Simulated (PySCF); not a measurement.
Excited-state calculation of C$_{4}$H$_{9}$Al

System: C$_{4}$H$_{9}$Al.
Method: TDDFT PBE0/def2-SVPD, vertical, IEF-PCM chloroform (non-equilibrium linear response), core orbitals frozen in the response (PySCF 2.14.0).

The geometry comes from this level: PBE0-D3(BJ)/def2-SVP. It belongs to a series of runs on one base structure; here: solvent chloroform.

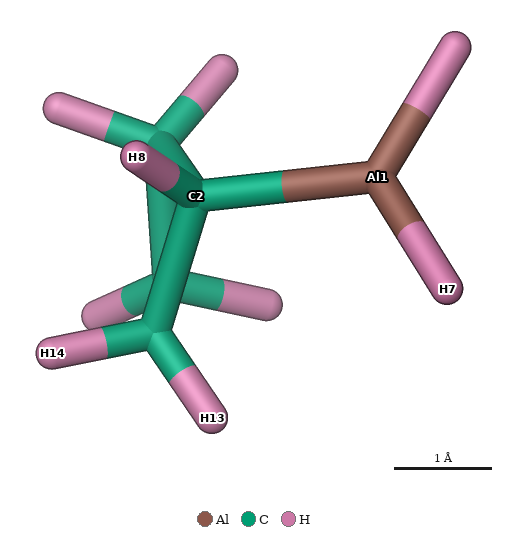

**Figure 1.** The structure (stick view, seen at a tilt; atoms are numbered from 1 in the order of the input). Sticks mark near contacts. Bond lengths as drawn: Al–C 1.97 Å, Al–H 1.60 Å, C–C 1.54 to 1.55 Å and C–H 1.10 to 1.11 Å.

## Key numbers

- outcome: converged
- total energy: −399.731646 hartree
- HOMO: −7.11 eV
- LUMO: −1.03 eV
- dipole moment: 0.99 D
- mean polarisability: 94.25 a.u.
- lowest excitation: 4.67 eV
- hardware: 1 CPU thread, shared host
- wall time: 43 s
- peak memory: 0.82 GiB

## Input file
```
{"job": {"kind": "uv", "xc": "PBE0", "basis": "def2-SVPD", "solvent": "chloroform", "nstates": 6, "ntriplets": 0}, "charge": 0, "multiplicity": 1}
Al     1.997917    -0.614213     0.531268
C      0.252092     0.275030     0.690969
C     -0.206493     1.133851    -0.518564
C     -1.082145    -0.050971    -0.965525
C     -1.001566    -0.612607     0.465409
H      3.228112     0.139604    -0.150209
H      2.203438    -2.086110     1.112392
H      0.269135     0.813550     1.659514
H      0.550746     1.508731    -1.226937
H     -0.824179     1.990310    -0.201760
H     -2.077225     0.166449    -1.382692
H     -0.547434    -0.697511    -1.682259
H     -0.912685    -1.705130     0.584933
H     -1.856287    -0.276632     1.075442
```

The first line tells a small driver script what to run in PySCF; the rest is the geometry in Å.

Launch command:
```bash
OMP_NUM_THREADS=1 python <driver script> task.json out
```

## What the program printed
```
coarse grid: 11552 points
cycle   1  E = -399.6335957256  dE =  2.395e-01  |g| = 3.619e-01  |ddm| = 5.231e+00
cycle   2  E = -399.6128554729  dE =  2.074e-02  |g| = 4.668e-01  |ddm| = 1.389e+00
cycle   3  E = -399.6720849507  dE = -5.923e-02  |g| = 3.529e-02  |ddm| = 9.631e-01
cycle   4  E = -399.6723946170  dE = -3.097e-04  |g| = 8.236e-03  |ddm| = 2.047e-01
cycle   5  E = -399.6724080320  dE = -1.342e-05  |g| = 4.320e-03  |ddm| = 3.008e-02
cycle   6  E = -399.6724127105  dE = -4.678e-06  |g| = 4.435e-04  |ddm| = 8.822e-03
final grid: 105072 points
cycle   7  E = -399.7316330313  dE = -2.092e-05  |g| = 7.022e-03  |ddm| = 1.184e-01
cycle   8  E = -399.7316226688  dE =  1.036e-05  |g| = 9.446e-03  |ddm| = 3.546e-02
cycle   9  E = -399.7316463940  dE = -2.373e-05  |g| = 3.536e-04  |ddm| = 2.238e-02
cycle  10  E = -399.7316464197  dE = -2.569e-08  |g| = 1.352e-04  |ddm| = 1.544e-03
cycle  11  E = -399.7316464242  dE = -4.468e-09  |g| = 3.209e-05  |ddm| = 3.422e-04
cycle  12  E = -399.7316464245  dE = -2.784e-10  |g| = 2.427e-06  |ddm| = 1.337e-04
```

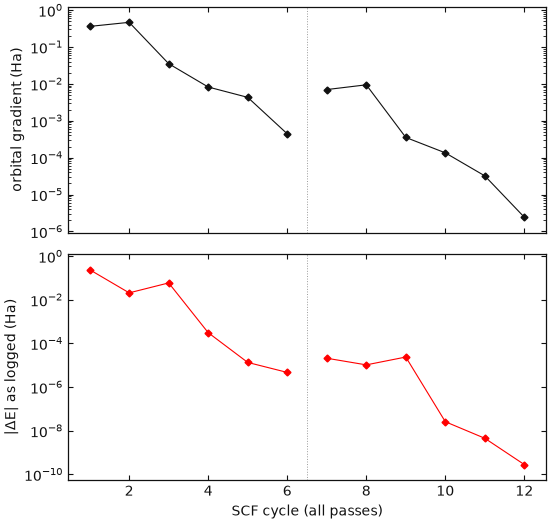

**Figure 2.** Convergence of the self-consistent field: orbital gradient and size of the energy change against the SCF cycle. The dotted line marks the change from a coarse to the final integration grid. The first 6 cycles use a coarse grid, the final grid takes over at cycle 7, and the field converges after 12 cycles in all.

```
converged SCF energy = -399.7316464245

Static polarisability (au): isotropic 94.245, principal 83.498 94.897 104.341

Singlet excitations
state   eV       nm        f      main configurations
  1   4.6714    265.4   0.00018   H->L 0.99
  2   5.5826    222.1   0.00002   H-1->L 0.98
  3   6.3667    194.7   0.02009   H-2->L 0.99
  4   6.4232    193.0   0.00134   H-3->L 0.97
  5   6.6426    186.7   0.01991   H->L+1 0.95
  6   7.2293    171.5   0.04053   H->L+3 0.89
```

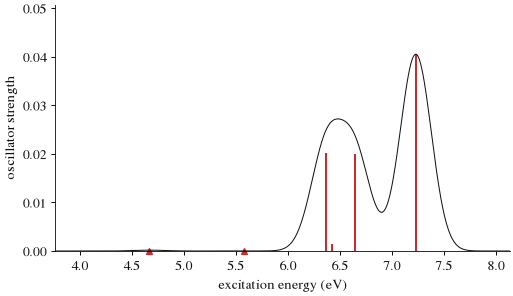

**Figure 3.** Computed excitations as sticks (degenerate states added up, dark ones marked on the axis), with a Gaussian envelope of 0.35 eV full width at half maximum, scaled to the tallest. Of the 6 states the lowest lies at 4.67 eV (f = 0.000); the strongest line is at 7.23 eV, or 172 nm (f = 0.041).

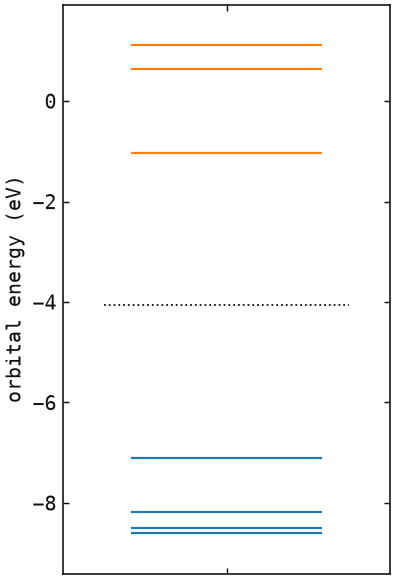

**Figure 4.** Orbital energies near the frontier; the dotted line parts filled from empty levels, and levels within 0.02 eV of each other stand side by side. Highest filled −7.11 eV, lowest empty −1.03 eV, 6.08 eV apart.

Hardware: one thread of Intel Xeon at 2.5 GHz. The machine was shared with other jobs.
